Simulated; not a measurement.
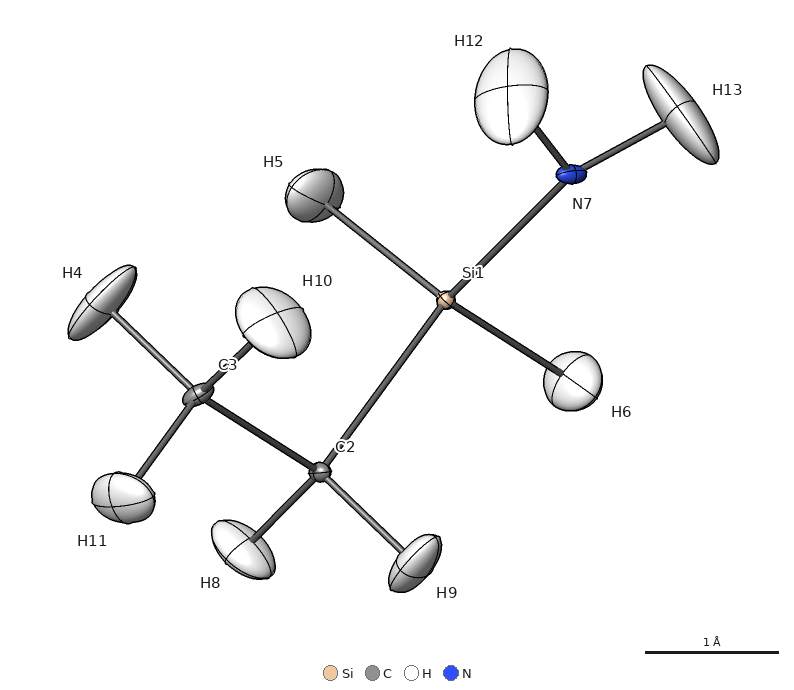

Displacement ellipsoids at the 50 % level, from the internal vibrations of the free molecule (harmonic, no overall translation or rotation; no half-axis is drawn under 0.075 Å). Vibrations computed with RKS PBE0-D4/def2-TZVP. Temperature: 100 K.

Which atom moves most?

Answer. H12, with U_eq = 0.0431 Å².

Does H12 move more along its bond or across it?

Answer. Across it: the root-mean-square amplitude is 0.091 Å along the bond and up to 0.298 Å across, since bending and torsion are softer than stretching.

List U_eq and the three principal root-mean-square amplitudes for each kind of atom.

```csv
atom,U_eq (Å²),rms amplitudes (Å)
Si1,0.00089,"0.021, 0.026, 0.039"
C2,0.0025,"0.035, 0.045, 0.065"
C3,0.0034,"0.028, 0.047, 0.085"
H4,0.0294,"0.079, 0.146, 0.246"
H5,0.0232,"0.090, 0.144, 0.202"
H6,0.0217,"0.092, 0.151, 0.184"
N7,0.0034,"0.032, 0.046, 0.084"
H8,0.0204,"0.085, 0.128, 0.194"
H9,0.0207,"0.085, 0.126, 0.198"
H10,0.0284,"0.087, 0.177, 0.215"
H11,0.0216,"0.093, 0.135, 0.195"
H12,0.0431,"0.083, 0.183, 0.298"
H13,0.0419,"0.092, 0.165, 0.300"
```

The PBE0-D4/def2-TZVP vibrational analysis behind this (13 atoms in its input) took 2.4 min of wall time on 4 threads of Arm Neoverse V1. Command: `dft run in.yaml --threads 4 --pin off --events-out ev --progress --plain --max-ram 9574MiB`. The host was shared, so the time is rough. The program was a development build.
